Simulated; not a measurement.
# LiNb2: a trial structure relaxed, part 2 of 2

Where does LiNb2 go from the start given, Cu2Sb type (P4/nmm, No. 129)?

DFT PBE, scalar-relativistic, plane waves, PAW. The steps go on from the part before.

## 4. The relaxation

input.yaml

```yaml
crystal:
  lattice:
    - [4.00064902, 0.0, 0.0]
    - [0.0, 4.00064902, 0.0]
    - [0.0, 0.0, 7.1799749364]
  atoms:
    - { symbol: Li, position: [0.0, 0.5, 0.6759283591] }
    - { symbol: Li, position: [0.5, 0.0, 0.3240716409] }
    - { symbol: Nb, position: [0.0, 0.0, 0.0] }
    - { symbol: Nb, position: [0.5, 0.5, 0.0] }
    - { symbol: Nb, position: [0.0, 0.5, 0.2731372475] }
    - { symbol: Nb, position: [0.5, 0.0, 0.7268627525] }
basis:
  ecutwfc: 420
kpoints:
  mp_grid: { grid: [10, 10, 6] }
hamiltonian:
  xc: pbe
scf:
  occupations: { method: gaussian, width: 0.1 }
output:
  forces: true
  stress: true
  eigenvalues: true
relax:
  adjacent_minimum: "off"
  f_tol: 0.01
  max_steps: 80
  cell: { stress_tol: 0.05 }
```

On the command line:

```
$ dft run input.yaml --threads 1 --pin off --max-ram 2560MiB --backend cpu --events-out ev --progress --plain --runs-dir out
```

The log of the run:

```text
Warning: RAYON_NUM_THREADS=1 ignored (pool sized by the plan → 1); use --threads N
Engine: dft, x86_64-unknown-linux-gnu
Pseudopotentials: kind: paw
Pseudopotential: Li, paw, valence charge 3, recommended cutoff 420 eV (normal), Li.paw
Pseudopotential: Nb, paw, valence charge 13, recommended cutoff 420 eV (normal), Nb.paw
Functional definition: PBE
  parameter kappa = 0.804
  parameter beta = 0.06672455060314922
  exchange = pbe_x(kappa = kappa, mu = beta*pi^2/3)
  correlation = pbe_c(beta = beta)
Crystal: 6 atoms, lattice volume = 114.917 Å³
Basis set: ecut = 420 eV, 2215 PW (Γ), exchange–correlation on 54×54×96 points (8 copies of the dense FFT grid, shifted against one another)
Bands: 35, of which v1, the nominal top of the filled ones, is band 29 counted from 1 (28 counted from 0)
Symmetry: 16 space group operations
Space group: P4/nmm (ITA 129), of the structure as read, at distance tolerance 4.9e-5 Å
k-points: 84 of 600
Non-local potential: Li, projectors of the file, l = 0: 3, l = 1: 2, l = 2: 1
Non-local potential: Nb, projectors of the file, l = 0: 3, l = 1: 2, l = 2: 2, l = 3: 1
PAW form: soft (Blöchl's): semilocal exchange-correlation on the pseudo side does not see the compensation charge
PAW one-centre angular grid: Li, 110 points (default); XC on 64 Gauss nodes
PAW one-centre angular grid: Nb, 590 points (default); XC on 64 Gauss nodes
Initial density: superposition of atomic densities (neutral atoms: chi_scale 0, normalization atom), corrected by the library's trained network
Initial wavefunctions: pseudopotential atomic-orbital guess
Functional: x = pbe(κ = 0.804, μ = 0.2195149727645171), c = pbe(β = 0.06672455060314922)
SCF iter   1: F=—  HF=-18614.623056 eV  |F-HF|=—  |Δ(HF+E_count)|=         —  Δρ=4.46e-3  dr2=7.00e-2  ethr=1.77e-3  ⟨swp⟩=5.2  Hψ=11908  notcnv=0
preconditioner: auto → Kerker (q_TF=auto, 2.434 Å⁻¹)  [metal: Δε(μ)=0.007 eV  Ē_g=2.796 eV  σ=0.100 eV  W_gap=0.04  n_scr=36 (ndim 8)  ℏωp=16.2 eV  f_vac=0.000  D(μ)=6.29/eV (n_scr^D=58)]
SCF iter   2: F=—  HF=-18614.617251 eV  |F-HF|=—  |Δ(HF+E_count)|=   5.81e-3  Δρ=2.75e-3  dr2=2.95e-2  ethr=1.21e-4  ⟨swp⟩=1.0  Hψ=3612  notcnv=0
SCF iter   3: F=—  HF=-18614.613340 eV  |F-HF|=—  |Δ(HF+E_count)|=   3.91e-3  Δρ=4.99e-4  dr2=4.10e-4  ethr=5.08e-5  ⟨swp⟩=2.0  Hψ=3576  notcnv=0
SCF iter   4: F=—  HF=-18614.613265 eV  |F-HF|=—  |Δ(HF+E_count)|=   7.48e-5  Δρ=1.61e-4  dr2=6.24e-5  ethr=7.07e-7  ⟨swp⟩=2.6  Hψ=4799  notcnv=0
SCF iter   5: F=—  HF=-18614.613308 eV  |F-HF|=—  |Δ(HF+E_count)|=   4.27e-5  Δρ=3.48e-5  dr2=1.87e-6  ethr=1.08e-7  ⟨swp⟩=2.1  Hψ=3768  notcnv=0
SCF iter   6: F=-18614.613308 eV  HF=-18614.613308 eV  |F-HF|=1.98e-8  |Δ(HF+E_count)|=   1.40e-7  Δρ=7.63e-6  dr2=8.01e-8  ethr=1.72e-10  ⟨swp⟩=7.2  Hψ=12949  notcnv=0
SCF 1 converged in 6 iterations: F = -18614.613308 eV  dr2 = 8.01e-8
relax step   1: F+E_penalty+E_count = -18614.61330829 eV  Δ(F+E_penalty+E_count) = +0.000e0 eV  max|allowed force component| = 1.883e-1 eV/Å  Δτ_max = 0.0000 Å  P = -0.190 GPa  Ω = 114.917 Å³  (6 SCF iters, dr2 threshold 1.00e-7 eV, accepted)
Crystal: 6 atoms, lattice volume = 115.445 Å³
Basis set: ecut = 420 eV, 2255 PW (Γ), exchange–correlation on 54×54×96 points (8 copies of the dense FFT grid, shifted against one another)
Initial density: handed on by an earlier stage of this run
Initial wavefunctions: those handed on with the density
iter 1 solved again at ethr=8.76e-4 eV; its pass at ethr=3.10e-3 eV (dr2=5.08e-1 eV) is discarded
SCF iter   1: F=—  HF=-18614.670531 eV  |F-HF|=—  |Δ(HF+E_count)|=         —  Δρ=8.25e-3  dr2=5.10e-1  ethr=8.76e-4  ⟨swp⟩=1.0  Hψ=15291  notcnv=0
preconditioner: auto → Kerker (q_TF=auto, 2.433 Å⁻¹)  [metal: Δε(μ)=0.009 eV  Ē_g=2.849 eV  σ=0.100 eV  W_gap=0.05  n_scr=36 (ndim 8)  ℏωp=16.2 eV  f_vac=0.000  D(μ)=6.57/eV (n_scr^D=58)]
SCF iter   2: F=—  HF=-18614.637156 eV  |F-HF|=—  |Δ(HF+E_count)|=   3.34e-2  Δρ=4.10e-3  dr2=1.29e-1  ethr=8.76e-4  ⟨swp⟩=1.0  Hψ=2940  notcnv=0
SCF iter   3: F=—  HF=-18614.623921 eV  |F-HF|=—  |Δ(HF+E_count)|=   1.32e-2  Δρ=9.65e-4  dr2=4.01e-3  ethr=2.22e-4  ⟨swp⟩=1.8  Hψ=3149  notcnv=0
SCF iter   4: F=—  HF=-18614.623421 eV  |F-HF|=—  |Δ(HF+E_count)|=   4.99e-4  Δρ=2.80e-4  dr2=1.40e-4  ethr=6.92e-6  ⟨swp⟩=2.0  Hψ=3528  notcnv=0
SCF iter   5: F=—  HF=-18614.623428 eV  |F-HF|=—  |Δ(HF+E_count)|=   6.16e-6  Δρ=6.11e-5  dr2=6.06e-6  ethr=2.42e-7  ⟨swp⟩=2.5  Hψ=4409  notcnv=0
SCF iter   6: F=-18614.623428 eV  HF=-18614.623428 eV  |F-HF|=6.54e-8  |Δ(HF+E_count)|=   2.72e-7  Δρ=1.53e-5  dr2=3.45e-7  ethr=1.03e-9  ⟨swp⟩=6.7  Hψ=12737  notcnv=0
SCF 2 converged in 6 iterations: F = -18614.623428 eV  dr2 = 3.45e-7
relax step   2: F+E_penalty+E_count = -18614.62342780 eV  Δ(F+E_penalty+E_count) = -1.012e-2 eV  max|allowed force component| = 2.690e-1 eV/Å  Δτ_max = 0.0615 Å  P = +0.969 GPa  Ω = 115.445 Å³  energy of the carried Pulay correction = -6.605e-5 eV  (6 SCF iters, dr2 threshold 6.00e-7 eV, accepted)
Crystal: 6 atoms, lattice volume = 115.768 Å³
iter 1 solved again at ethr=2.60e-4 eV; its pass at ethr=3.10e-3 eV (dr2=1.51e-1 eV) is discarded
SCF iter   1: F=—  HF=-18614.645488 eV  |F-HF|=—  |Δ(HF+E_count)|=         —  Δρ=4.64e-3  dr2=1.54e-1  ethr=2.60e-4  ⟨swp⟩=1.0  Hψ=11612  notcnv=0
preconditioner: auto → Kerker (q_TF=auto, 2.431 Å⁻¹)  [metal: Δε(μ)=0.014 eV  Ē_g=2.786 eV  σ=0.100 eV  W_gap=0.08  n_scr=36 (ndim 8)  ℏωp=16.2 eV  f_vac=0.000  D(μ)=6.44/eV (n_scr^D=58)]
SCF iter   2: F=—  HF=-18614.636147 eV  |F-HF|=—  |Δ(HF+E_count)|=   9.34e-3  Δρ=2.17e-3  dr2=3.67e-2  ethr=2.60e-4  ⟨swp⟩=1.0  Hψ=2941  notcnv=0
SCF iter   3: F=—  HF=-18614.632838 eV  |F-HF|=—  |Δ(HF+E_count)|=   3.31e-3  Δρ=4.97e-4  dr2=9.12e-4  ethr=6.32e-5  ⟨swp⟩=1.9  Hψ=3174  notcnv=0
SCF iter   4: F=—  HF=-18614.632712 eV  |F-HF|=—  |Δ(HF+E_count)|=   1.26e-4  Δρ=1.29e-4  dr2=3.47e-5  ethr=1.57e-6  ⟨swp⟩=2.1  Hψ=3614  notcnv=0
SCF iter   5: F=—  HF=-18614.632735 eV  |F-HF|=—  |Δ(HF+E_count)|=   2.25e-5  Δρ=3.61e-5  dr2=2.56e-6  ethr=5.98e-8  ⟨swp⟩=2.3  Hψ=4176  notcnv=0
SCF iter   6: F=-18614.632734 eV  HF=-18614.632734 eV  |F-HF|=6.16e-9  |Δ(HF+E_count)|=   4.08e-8  Δρ=8.35e-6  dr2=8.15e-8  ethr=1.03e-9  ⟨swp⟩=5.9  Hψ=11348  notcnv=0
SCF 3 converged in 6 iterations: F = -18614.632734 eV  dr2 = 8.15e-8
relax step   3: F+E_penalty+E_count = -18614.63273446 eV  Δ(F+E_penalty+E_count) = -9.307e-3 eV  max|allowed force component| = 2.654e-2 eV/Å  Δτ_max = 0.0308 Å  P = -0.219 GPa  Ω = 115.768 Å³  energy of the carried Pulay correction = -1.063e-4 eV  (6 SCF iters, dr2 threshold 6.00e-7 eV, accepted)
Crystal: 6 atoms, lattice volume = 115.521 Å³
iter 1 solved again at ethr=4.95e-6 eV; its pass at ethr=3.10e-3 eV (dr2=2.87e-3 eV) is discarded
SCF iter   1: F=—  HF=-18614.633404 eV  |F-HF|=—  |Δ(HF+E_count)|=         —  Δρ=6.81e-4  dr2=3.05e-3  ethr=4.95e-6  ⟨swp⟩=2.0  Hψ=13311  notcnv=0
preconditioner: auto → Kerker (q_TF=auto, 2.432 Å⁻¹)  [metal: Δε(μ)=0.007 eV  Ē_g=2.803 eV  σ=0.100 eV  W_gap=0.04  n_scr=36 (ndim 8)  ℏωp=16.2 eV  f_vac=0.000  D(μ)=6.46/eV (n_scr^D=58)]
SCF iter   2: F=—  HF=-18614.633209 eV  |F-HF|=—  |Δ(HF+E_count)|=   1.95e-4  Δρ=2.62e-4  dr2=5.30e-4  ethr=4.95e-6  ⟨swp⟩=1.2  Hψ=2960  notcnv=0
SCF iter   3: F=—  HF=-18614.633143 eV  |F-HF|=—  |Δ(HF+E_count)|=   6.60e-5  Δρ=8.43e-5  dr2=5.02e-5  ethr=9.14e-7  ⟨swp⟩=1.4  Hψ=3003  notcnv=0
SCF iter   4: F=—  HF=-18614.633156 eV  |F-HF|=—  |Δ(HF+E_count)|=   1.35e-5  Δρ=2.72e-5  dr2=1.80e-6  ethr=8.65e-8  ⟨swp⟩=2.0  Hψ=3480  notcnv=0
iter 5 did not close the SCF: its close was put off for the readings that it lacked (scf_convergence_deferred on its scf_iter line)
SCF iter   5: F=-18614.633156 eV  HF=-18614.633156 eV  |F-HF|=4.58e-9  |Δ(HF+E_count)|=   3.64e-7  Δρ=5.83e-6  dr2=3.84e-8  ethr=3.11e-9  ⟨swp⟩=2.0  Hψ=3774  notcnv=0
SCF iter   6: F=-18614.633156 eV  HF=-18614.633156 eV  |F-HF|=3.12e-9  |Δ(HF+E_count)|=   4.20e-9  Δρ=1.79e-6  dr2=5.88e-9  ethr=6.62e-11  ⟨swp⟩=2.0  Hψ=9610  notcnv=0
the search or the solves at the SCF's close seem to have found levels that the self-consistency loop had missed (the run counts 1). By its estimate they hold under 1e-12 electrons; where the run keeps them, the occupations were computed again with them
SCF 4 converged in 6 iterations: F = -18614.633156 eV  dr2 = 5.88e-9
relax step   4: F+E_penalty+E_count = -18614.63315594 eV  Δ(F+E_penalty+E_count) = -4.215e-4 eV  max|allowed force component| = 2.561e-3 eV/Å  Δτ_max = 0.0083 Å  P = +0.007 GPa  Ω = 115.521 Å³  energy of the carried Pulay correction = -7.556e-5 eV  (6 SCF iters, dr2 threshold 1.92e-7 eV, accepted)
Basis set: ecut = 420 eV, 2255 PW (Γ), exchange–correlation on 60×60×96 points (8 copies of the dense FFT grid, shifted against one another)
Initial wavefunctions: pseudopotential atomic-orbital guess (no wavefunctions were taken with the density)
iter 1 solved again at ethr=2.69e-8 eV; its pass at ethr=3.10e-3 eV (dr2=1.56e-5 eV) is discarded
SCF iter   1: F=—  HF=-18614.633226 eV  |F-HF|=—  |Δ(HF+E_count)|=         —  Δρ=5.22e-5  dr2=1.62e-7  ethr=2.69e-8  ⟨swp⟩=3.7  Hψ=20374  notcnv=0
preconditioner: auto → Kerker (q_TF=auto, 2.432 Å⁻¹)  [metal: Δε(μ)=0.008 eV  Ē_g=2.801 eV  σ=0.100 eV  W_gap=0.05  n_scr=36 (ndim 8)  ℏωp=16.2 eV  f_vac=0.000  D(μ)=6.45/eV (n_scr^D=58)]
SCF iter   2: F=—  HF=-18614.633244 eV  |F-HF|=—  |Δ(HF+E_count)|=   1.79e-5  Δρ=2.65e-5  dr2=4.01e-8  ethr=2.79e-10  ⟨swp⟩=2.0  Hψ=5260  notcnv=0
SCF iter   3: F=—  HF=-18614.633247 eV  |F-HF|=—  |Δ(HF+E_count)|=   2.92e-6  Δρ=1.59e-6  dr2=6.95e-10  ethr=6.92e-11  ⟨swp⟩=3.0  Hψ=5636  notcnv=0
SCF iter   4: F=—  HF=-18614.633247 eV  |F-HF|=—  |Δ(HF+E_count)|=   6.02e-9  Δρ=2.57e-7  dr2=7.79e-11  ethr=1.20e-12  ⟨swp⟩=2.0  Hψ=4970  notcnv=0
iter 5 did not close the SCF: its close was put off for the readings that it lacked (scf_convergence_deferred on its scf_iter line)
SCF iter   5: F=-18614.633247 eV  HF=-18614.633247 eV  |F-HF|=0.00e0  |Δ(HF+E_count)|=  2.18e-11  Δρ=7.48e-8  dr2=9.01e-12  ethr=1.00e-12  ⟨swp⟩=1.0  Hψ=2940  notcnv=0
iter 6 did not close the SCF: its close was put off for the readings that it lacked (scf_convergence_deferred on its scf_iter line)
SCF iter   6: F=-18614.633247 eV  HF=-18614.633247 eV  |F-HF|=3.64e-12  |Δ(HF+E_count)|=  3.64e-12  Δρ=1.59e-8  dr2=4.58e-13  ethr=1.00e-12  ⟨swp⟩=1.0  Hψ=2940  notcnv=0
iter 7 did not close the SCF: its close was put off for the readings that it lacked (scf_convergence_deferred on its scf_iter line)
SCF iter   7: F=-18614.633247 eV  HF=-18614.633247 eV  |F-HF|=3.64e-12  |Δ(HF+E_count)|=    0.00e0  Δρ=4.56e-9  dr2=2.77e-14  ethr=1.00e-12  ⟨swp⟩=1.0  Hψ=2940  notcnv=0
iter 8 did not close the SCF: its close was put off for the readings that it lacked (scf_convergence_deferred on its scf_iter line)
SCF iter   8: F=-18614.633247 eV  HF=-18614.633247 eV  |F-HF|=3.64e-12  |Δ(HF+E_count)|=  3.64e-12  Δρ=1.16e-9  dr2=3.10e-15  ethr=1.00e-12  ⟨swp⟩=1.0  Hψ=2940  notcnv=0
SCF iter   9: F=-18614.633247 eV  HF=-18614.633247 eV  |F-HF|=3.64e-12  |Δ(HF+E_count)|=  3.64e-12  Δρ=3.48e-10  dr2=2.14e-16  ethr=1.00e-12  ⟨swp⟩=1.0  Hψ=6226  notcnv=0
SCF 5 converged in 9 iterations: F = -18614.633247 eV  dr2 = 2.14e-16
relax step   5: F+E_penalty+E_count = -18614.63324655 eV  Δ(F+E_penalty+E_count) = -9.061e-5 eV  max|allowed force component| = 2.588e-3 eV/Å  Δτ_max = 0.0000 Å  P = +0.007 GPa  Ω = 115.521 Å³  stress off target by 4.03e-2 GPa  SCF on the basis re-selected at this cell (its energy is not comparable with the rows above)  (9 SCF iters)
basis re-selected at this cell: Δ(F+E_penalty+E_count) = -9.061e-5 eV, ΔP = +0.000 GPa vs the last step (what re-selecting the basis moved, of the pressure what is left beyond the Pulay correction that the steps carried, after the strain that the cell walked since its last selection, with what the two solves' SCF thresholds leave and, on support functions, any second-order correction that the steps lacked; it is no measure of the basis error at this ecutwfc). The dense FFT grid was sized anew with the basis: this SCF ran on 30×30×48 points, the steps before it on 27×27×48, so part of this shift can come from that change (see relax.cell in the input reference). This SCF's stress stands 4.03e-2 GPa from its target on what of the cell is left free (relax.cell.stress_tol is 5.00e-2 GPa) and its largest allowed force component is 2.59e-3 eV/Å (relax.f_tol is 1.00e-2 eV/Å): within both
SCF converged after 9 iterations
Free energy (F): -18614.633247 eV
Harris-Foulkes:  -18614.633247 eV  (|F-HF|=3.64e-12)
Internal energy: -18614.600979 eV  (E = F + TS)
E sigma→0 (E₀):  -18614.617113 eV
Entropy (-TS):   -0.032268 eV (-5.378 meV/atom)
Fermi energy:    11.282433 eV
--- Per-component energies (eV) ---
  E_band       = -733.646164
  E_kinetic    = 1619.538384
  E_local      = -4957.495733  (includes V_loc(G=0)·N_el)
  E_nonlocal   = 417.991384
  E_hartree    = 1758.993655
  E_xc         = -719.682107
  E_vxc        = -874.129510  (∫ρ·V_xc dr)
  E_paw        = -12336.848817  (= ΣΔE_a)
  E_vpaw       = -457.538053  (= ΣTr[D̂ρ^β])
  E_aug_tail   = 0.000054  (compensation charges beyond the density's cutoff)
  E_ewald      = -4397.097799
  E_smearing   = -0.032268  (= −TS)
  E_closure    = 0.000000  (closes the sum)
  Σ components = -18614.633247   (vs F -18614.633247, Δ=0.00e0)
--- Forces (eV/Å), atoms counted from 1 ---
  atom   1  Li     0.00000000     0.00000000    -0.00258847
  atom   2  Li     0.00000000     0.00000000     0.00258847
  atom   3  Nb     0.00000000     0.00000000     0.00000000
  atom   4  Nb     0.00000000     0.00000000    -0.00000000
  atom   5  Nb     0.00000000     0.00000000     0.00142954
  atom   6  Nb     0.00000000     0.00000000    -0.00142954
  max |Σ_I F_I| component: 1.73e-18 eV/Å
--- Stress (GPa, compression-positive) ---
        0.030379       0.000000       0.000000
        0.000000       0.030379       0.000000
        0.000000       0.000000      -0.040303
  P = ⅓ Tr σ = 0.0068 GPa (0.068 kbar)
--- Band table (eV; the first three rows and the last of 84) ---
  k-point 0: bands = ["-43.4207", "-43.3570", "-43.0511", "-42.9021", "-34.0374", "-34.0369", "-19.8388", "-19.8388", "-19.7846", "-19.5109", "-19.5109", "-19.4296", "-19.1700", "-19.1700", "-18.9964", "-18.8306", "-18.6882", "-18.6882", "6.1660", "7.6066", "8.1609", "8.8135", "9.2967", "9.2967", "9.4032", "9.5445", "10.3029", "10.9794", "11.1472", "11.1472", "12.3677", "13.0320", "13.3997", "14.3766", "14.3766"]
  k-point 1: bands = ["-43.4206", "-43.3572", "-43.0511", "-42.9021", "-34.0375", "-34.0369", "-19.8384", "-19.8384", "-19.7864", "-19.5117", "-19.5117", "-19.4266", "-19.1694", "-19.1694", "-18.9964", "-18.8317", "-18.6883", "-18.6883", "6.2352", "7.6118", "8.1127", "8.8154", "9.0512", "9.2901", "9.2901", "9.4472", "10.8667", "10.8960", "11.2244", "11.2244", "12.3272", "13.0762", "13.4422", "13.8442", "13.8442"]
  k-point 2: bands = ["-43.4203", "-43.3576", "-43.0510", "-42.9021", "-34.0375", "-34.0368", "-19.8377", "-19.8377", "-19.7899", "-19.5134", "-19.5134", "-19.4207", "-19.1683", "-19.1683", "-18.9964", "-18.8341", "-18.6884", "-18.6884", "6.4069", "7.6221", "7.9380", "8.5742", "8.8192", "9.2775", "9.2775", "9.5507", "10.7172", "11.4116", "11.4116", "11.5448", "12.2578", "13.1531", "13.2413", "13.2413", "13.5246"]
  k-point 83: bands = ["-43.3550", "-43.3550", "-43.0078", "-43.0078", "-34.0370", "-34.0370", "-20.0089", "-20.0089", "-19.7698", "-19.7698", "-19.4787", "-19.4787", "-19.0833", "-19.0833", "-18.8017", "-18.8017", "-18.6553", "-18.6553", "8.4349", "8.4349", "8.6911", "8.6911", "10.2408", "10.2408", "10.8521", "10.8521", "10.9965", "10.9965", "11.9824", "11.9824", "12.1208", "12.1208", "12.2351", "12.2351", "13.2659"]
--- Relaxed structure (4 steps of the walk, 4 accepted, 1 SCFs on fresh bases) ---
  F+E_penalty+E_count = -18614.63324655 eV   max|allowed force component| = 2.588e-3 eV/Å   (the final SCF, on the basis selected at the relaxed cell)
  cell:  # Å, volume = 115.5209 Å³
    - [4.043054835572285, 3.962017008506895e-34, 0.0]
    - [3.962017008506895e-34, 4.043054835572284, 0.0]
    - [0.0, 0.0, 7.0671016749463]
  atoms:
    - { symbol: Li, position: [3.886337409042725e-36, 0.5, 0.6813734616392256] }
    - { symbol: Li, position: [0.5, -7.521943372340689e-37, 0.3186265383607743] }
    - { symbol: Nb, position: [-4.387800300532111e-36, 1.1282915058511142e-36, 3.2188356557459853e-34] }
    - { symbol: Nb, position: [0.5, 0.5, -2.14589043716399e-34] }
    - { symbol: Nb, position: [-1.3790229515958054e-36, 0.5, 0.2707206902212429] }
    - { symbol: Nb, position: [0.5, 1.880485843085279e-37, 0.7292793097787571] }
```

It took 52 s on 1 thread of Intel Xeon 6975P-C (Granite Rapids), shared host; peak memory 0.59 GiB.

Relaxation path:

| step | energy from step 1 (eV/cell) | largest force component (eV/Å) | pressure (GPa) | volume (Å³) |
| --- | --- | --- | --- | --- |
| 1 | 0.0000 | 0.1883 | -0.19 | 114.92 |
| 2 | -0.0101 | 0.2690 | 0.97 | 115.44 |
| 3 | -0.0194 | 0.0265 | -0.22 | 115.77 |
| 4 | -0.0198 | 0.0026 | 0.01 | 115.52 |
| 5 | -0.0199 | 0.0026 | 0.01 | 115.52 |

Step 1 is the start. Step 5 repeats the geometry before it on a plane-wave basis chosen anew for that cell, so its energy need not be comparable with the rows above.

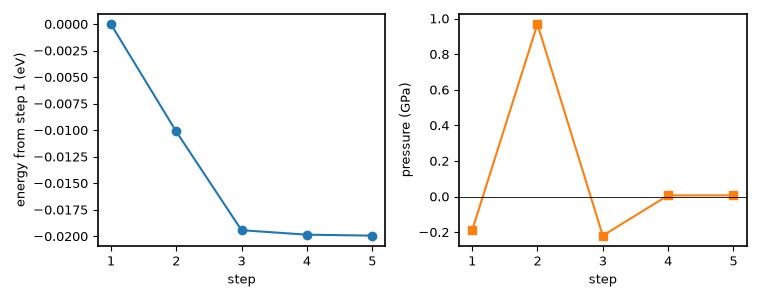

Energy and pressure along the relaxation.

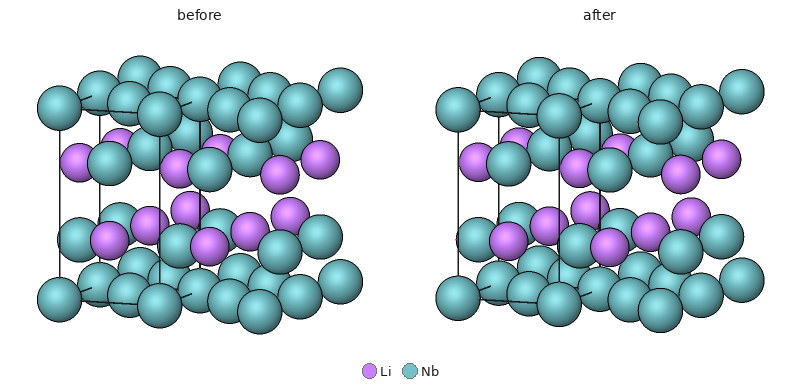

Before and after, at one scale.

|  | before | after | change |
| --- | --- | --- | --- |
| a (Å) | 4.001 | 4.043 | +1.1 % |
| b (Å) | 4.001 | 4.043 | +1.1 % |
| c (Å) | 7.180 | 7.067 | -1.6 % |
| volume (Å³/atom) | 19.15 | 19.25 | +0.5 % |
| shortest distance (Å) | 2.801 | 2.783 | -0.6 % |
| space group (0.01 Å) | P4/nmm | P4/nmm | same |

The run keeps the 16 symmetry operations of the start, so it could not have lowered the symmetry.

## 5. Variant: accuracy medium, ecutwfc left out

Changes to input.yaml since step 4:

```diff
@@ -12,4 +12,2 @@
     - { symbol: Nb, position: [0.5, 0.0, 0.7268627525] }
-basis:
-  ecutwfc: 420
 kpoints:
@@ -22,4 +20,4 @@
   forces: true
+  eigenvalues: true
   stress: true
-  eigenvalues: true
 relax:
@@ -29 +27,2 @@
   cell: { stress_tol: 0.05 }
+accuracy: medium
```

On the command line:

```
$ dft run input.yaml --threads 1 --pin off --max-ram 2560MiB --backend cpu --events-out ev --progress --plain --runs-dir out
```

The log of the run, shortened:

```text
Warning: RAYON_NUM_THREADS=1 ignored (pool sized by the plan → 1); use --threads N
[...]
[... 4 set-up lines as earlier in the session ...]
[...]
Crystal: 6 atoms, lattice volume = 114.917 Å³
Basis set: ecut = 420 eV, 2215 PW (Γ), exchange–correlation on 54×54×96 points (8 copies of the dense FFT grid, shifted against one another)
Bands: 35, of which v1, the nominal top of the filled ones, is band 29 counted from 1 (28 counted from 0)
[... 2 set-up lines as earlier in the session ...]
k-points: 84 of 600
[...]
SCF iter   1: F=—  HF=-18614.623056 eV  |F-HF|=—  |Δ(HF+E_count)|=         —  Δρ=4.46e-3  dr2=7.00e-2  ethr=1.77e-3  ⟨swp⟩=5.2  Hψ=11908  notcnv=0
[...]
        0.000000       0.030379       0.000000
        0.000000       0.000000      -0.040303
  P = ⅓ Tr σ = 0.0068 GPa (0.068 kbar)
--- Band table (eV; the first three rows and the last of 84) ---
[...]
--- Relaxed structure (4 steps of the walk, 4 accepted, 1 SCFs on fresh bases) ---
  F+E_penalty+E_count = -18614.63324655 eV   max|allowed force component| = 2.588e-3 eV/Å   (the final SCF, on the basis selected at the relaxed cell)
  cell:  # Å, volume = 115.5209 Å³
    - [4.043054835572285, 3.962017008506895e-34, 0.0]
    - [3.962017008506895e-34, 4.043054835572284, 0.0]
    - [0.0, 0.0, 7.0671016749463]
  atoms:
    - { symbol: Li, position: [3.886337409042725e-36, 0.5, 0.6813734616392256] }
    - { symbol: Li, position: [0.5, -7.521943372340689e-37, 0.3186265383607743] }
    - { symbol: Nb, position: [-4.387800300532111e-36, 1.1282915058511142e-36, 3.2188356557459853e-34] }
    - { symbol: Nb, position: [0.5, 0.5, -2.14589043716399e-34] }
    - { symbol: Nb, position: [-1.3790229515958054e-36, 0.5, 0.2707206902212429] }
    - { symbol: Nb, position: [0.5, 1.880485843085279e-37, 0.7292793097787571] }
```

Wall time 54 s (1 thread of Intel Xeon 6975P-C (Granite Rapids), shared host); peak memory 0.59 GiB.

```
    run     ending  energy change  pressure (GPa)  gap (eV)  force (eV/Å)  cycles  time
 step 4  converged              0             0.0      0.00          0.00       -  52 s
variant  converged   0.0 meV/atom             0.0      0.00          0.00       -  54 s
```

The changed keys (accuracy and ecutwfc) make no visible difference here (energy 0.0 meV/atom).

## 6. Results

What follows sums up all 2 parts. Changes of volume or cell count from the first structure of part 1.

Formation energies count from the elements, computed with the same settings in runs not shown here.

```
                          quantity                                                                      value
                              cell  a = 4.043 Å, b = 4.043 Å, c = 7.067 Å, α = 90.00°, β = 90.00°, γ = 90.00°
                       space group                                                           P4/nmm (No. 129)
                            volume                                                              19.25 Å³/atom
                   gap on the mesh                                                               none (metal)
formation energy from the elements                                                             +0.649 eV/atom
```

What this shows: The space group stayed P4/nmm, and from the first guess the volume went from 13.52 to 19.25 Å³/atom. The formation energy of +0.65 eV/atom is positive, so the elements lie lower than this structure; another structure of the compound can lie lower.
